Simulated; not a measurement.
# C3, between Au atomic chains under bias, part 3 of 3

Wanted: I(V), the voltage drop and T(E, V).

DFT PBE, plane waves, PAW; relaxation of a junction, electrodes held but for their tips (the session's first sound run).

So far. Step 2 (Relaxation of the scattering region): The largest force component on a free atom ends at 0.001 eV/Å, under the limit of 0.07. The apex atoms end 6.36 Å apart, and their nearest bridge atoms lie at 1.89 Å (Au–C) and 1.89 Å (Au–C).

**3. The sweep under bias (continued)**

Level of this step: DFT PBE, plane waves, PAW; current against voltage, self-consistent under bias.

Bias 0.6 V. Transmission and channels at 0.6 V against energy, zero at the mean Fermi level:

```csv
energy (eV),transmission,"channels, lower lead","channels, upper lead"
-0.569,0.0524,4,4
-0.491,0.0456,4,3
-0.439,0.0457,4,3
-0.388,0.0334,4,3
-0.310,0.0195,4,1
-0.207,0.0205,4,1
-0.129,0.0141,4,1
-0.052,0.0105,4,1
0.000,0.00956,4,1
0.052,0.00916,4,1
0.129,0.00888,3,1
0.207,0.00851,3,1
0.310,0.00818,1,1
0.388,0.00767,1,1
0.491,0.00693,1,1
0.569,0.00645,1,1
```

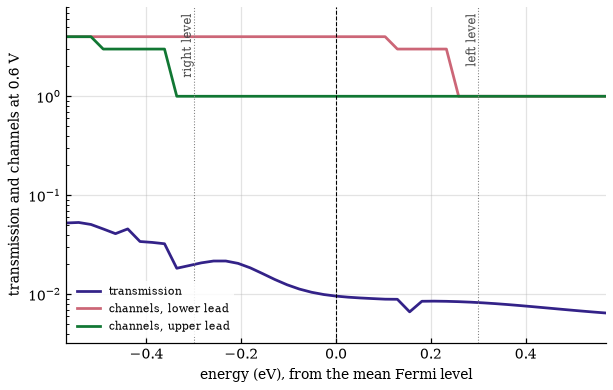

Transmission and channels at 0.6 V, plotted against energy.

Bias 1.5 V. Transmission and channels at 1.5 V against energy, zero at the mean Fermi level:

```csv
energy (eV),transmission,"channels, lower lead","channels, upper lead"
-1.008,0.179,3,4
-0.905,0.0956,3,3
-0.801,0.0533,3,3
-0.698,0.00497,3,1
-0.595,0.00434,5,1
-0.491,0.00395,5,1
-0.388,0.00440,5,1
-0.310,0.0146,6,1
-0.284,0.0516,6,1
-0.207,0.00531,6,1
-0.155,0.00809,6,1
-0.103,0.0133,4,1
0.000,0.0101,4,1
0.103,0.0109,4,1
0.207,0.0141,4,1
0.310,0.00982,4,1
0.388,0.00791,4,1
0.491,0.00770,4,1
0.595,2.5e-4,3,1
0.698,0.00830,3,1
0.724,0.00831,1,1
0.801,0.00810,1,1
0.905,0.00750,1,1
1.008,0.00687,1,1
```

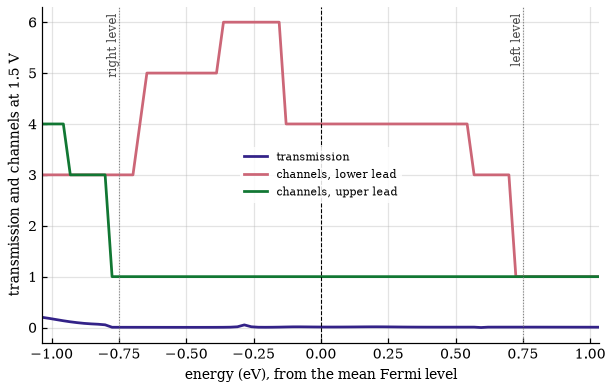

Transmission and channels at 1.5 V against energy.

Hartree potential energy less that at 0 V, planar mean against z:

```csv
z (Å),0.3 V (eV),0.6 V (eV),1 V (eV),1.5 V (eV)
0,0.141,0.277,0.456,0.678
10,0.147,0.289,0.477,0.710
20,0.147,0.288,0.473,0.706
30,0.137,0.271,0.449,0.680
40,0.0649,0.176,0.363,0.614
50,-0.130,-0.265,-0.454,-0.700
60,-0.155,-0.314,-0.527,-0.795
70,-0.151,-0.307,-0.518,-0.784
80,-0.150,-0.304,-0.516,-0.783
90,-0.0369,-0.0789,-0.139,-0.215
```

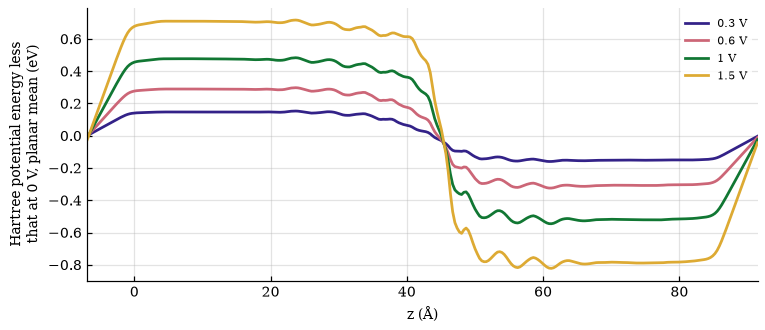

Hartree potential energy less that at 0 V, planar mean, plotted against z.

The electron density less that at 0 V, planar mean (0.3 V) oscillates, so the rows of the table below give means over windows of 10 Å about each position, cut where the curve ends. Its first 14 maxima inside the range that stand out by 2 % of the span (Å: e/Å³): -1.0: 6.9e-5, 19.4: 1.5e-5, 23.0: 4.8e-5, 23.7: 6.0e-5, 26.7: -4.7e-6, 28.3: 6.3e-5, 29.3: 7.1e-5, 31.3: -2.9e-5, 32.6: 4.0e-5, 33.9: 2.4e-4, 34.9: 7.6e-5, 36.5: 1.9e-4, 37.8: 2.3e-4, 39.2: 6.3e-5. Its first 14 minima: 18.1: -7.3e-6, 22.0: -3.3e-5, 23.4: 9.9e-6, 26.0: -1.2e-4, 27.3: -2.1e-5, 28.6: 4.0e-5, 30.6: -9.6e-5, 31.6: -9.8e-5, 33.2: -2.7e-5, 34.2: -4.6e-5, 36.2: -2.2e-4, 36.9: -1.0e-4, 38.8: -1.5e-4, 39.5: -1.4e-4.

The electron density less that at 0 V, planar mean by z; means over each step:

```csv
z (Å),0.3 V (e/Å³),0.6 V (e/Å³),1 V (e/Å³),1.5 V (e/Å³)
0,1.3e-5,2.6e-5,4.3e-5,6.5e-5
10,-7.1e-8,-3.3e-8,6.2e-8,1.7e-7
20,3.9e-6,6.7e-6,9.0e-6,9.3e-6
30,6.8e-6,8.2e-6,6.6e-6,6.1e-6
40,2.4e-6,1.8e-5,4.9e-5,9.2e-5
50,-5.5e-6,-1.7e-5,-4.0e-5,-7.6e-5
60,-6.9e-6,-1.4e-5,-2.0e-5,-2.6e-5
70,-7.3e-7,-1.7e-6,-3.8e-6,-6.9e-6
80,-4.7e-6,-9.2e-6,-1.5e-5,-2.3e-5
90,-1.2e-5,-2.6e-5,-4.3e-5,-6.4e-5
```

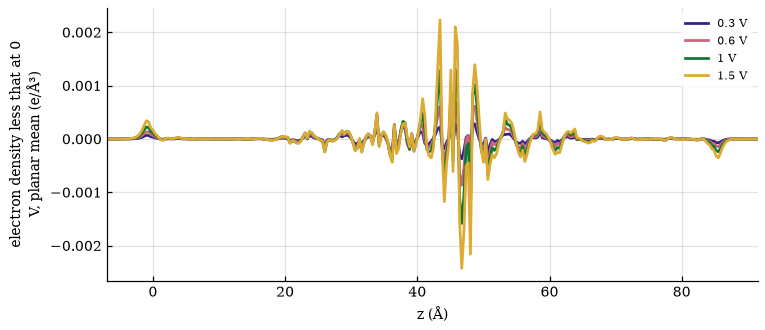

Electron density less that at 0 V, planar mean against z.

By hand: at 1.5 V the window reaches from -0.75 to 0.75 eV, and the mean transmission a spin over it is 0.00895. With sharp Fermi edges I = G0 × V × T̄ = 77.48 μS × 1.5 V × 0.00895 = 1.04 μA, against 1.07 μA from the program at 300 K.

The zero-bias conductance is 0.0139 G₀; current over voltage goes 0.0114 at +0.3 V, 0.0123 at +0.6 V, 0.0121 at +1 V and 0.00918 at +1.5 V in the same unit. The leads' misfit reaches 385 meV.

**4. Results**

```yaml
conductance_at_zero_bias: 0.0139 G₀
current_at_plus_0p3_v: 0.266 μA
current_at_plus_0p6_v: 0.573 μA
current_at_plus_1_v: 0.934 μA
current_at_plus_1p5_v: 1.07 μA
```

**Reading.** The junction conducts 0.0139 G₀ at zero bias and carries 1.07 μA at 1.50 V. At 1.50 V the current is 0.66 times what the zero-bias conductance would give; over all biases of the sweep that ratio lies between 0.66 and 0.89. Of the 1.50 V, 1.50 V drops at the junction. The leads' misfit reaches 385 meV, above the few hundredths of an eV that the manual allows, so the currents are rough. A wire screens slowly, so the current depends on the leads' length and the box width; neither was converged here. Transport is coherent and elastic here: the atoms are frozen, so scattering by vibrations plays no part. Spin-orbit coupling is left out, which matters for the bands of heavy atoms. A cutoff under the files' recommended one was taken to save time; its effect on T(E) was not tested here.

Run times and hardware (Au32C3, 35 atoms, k-mesh 1×1×1, cutoff 340 eV), all on 4 threads of Arm Neoverse V1, shared host:

| run | level | wall time |
| --- | --- | --- |
| relaxation of atoms | PBE, spin-polarised | 16 min |
| SCF and current under bias | PBE | 38 min |

[Logs are printed without paths, hosts, clocks, repeated set-up lines and the standing remarks that a program may print on its own settings, such as how far it seeks lower states.]

[Hosts, paths, dates, database ids (printed as entryN), source tags and the programs' standing remarks are cut or masked in the printed files.]
